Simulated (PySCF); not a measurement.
```xyz
15
charge 0, multiplicity 1
C     1.9789    0.5960   -0.7429
C     1.2853    0.6536    0.3835
C     0.6316   -0.4627    1.0469
C    -0.6360   -0.9778    0.4015
N    -1.7362   -0.0873    0.7259
C    -2.2634    0.5509   -0.2649
H     2.1152   -0.3387   -1.2597
H     2.2095    1.5613   -1.1799
H     0.9605    1.5818    0.8042
H     1.3054   -1.3075    1.1138
H     0.3665   -0.1835    2.1019
H    -1.0893   -1.9261    0.7584
H    -0.4701   -1.0970   -0.6706
H    -1.8857    0.5443   -1.2669
H    -3.0415    1.3538    0.0112
```

Geometry: a frame of a GFN2-xTB molecular-dynamics simulation, not a minimum.

What structure does this define?

Formula C₅H₉N. Its SMILES string is `C=CCCN=C`. It has no ring. Among its groups: alkene, imine. Coordination: 3 C trigonal planar; 2 C tetrahedral; 1 N bent.

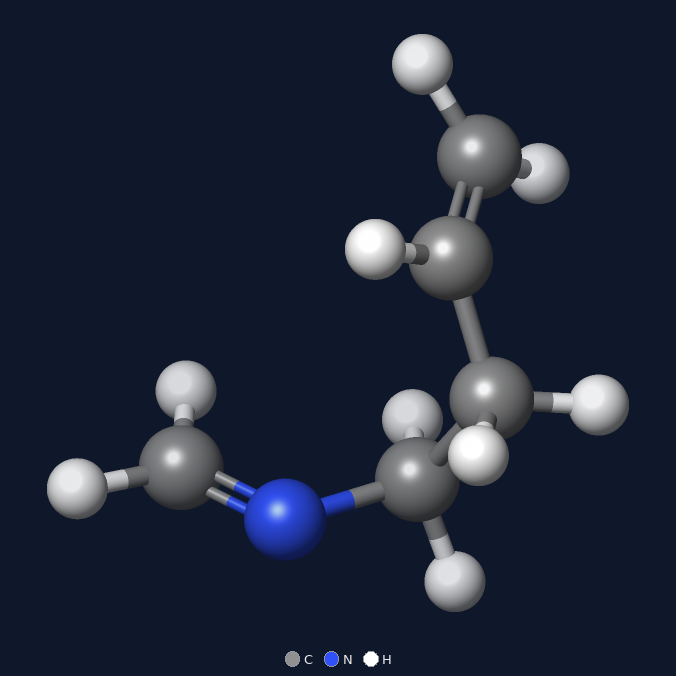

The PBE0/pcSseg-1 NMR shielding run behind this (15 atoms in its input) took 41 s on one thread (processor not recorded).
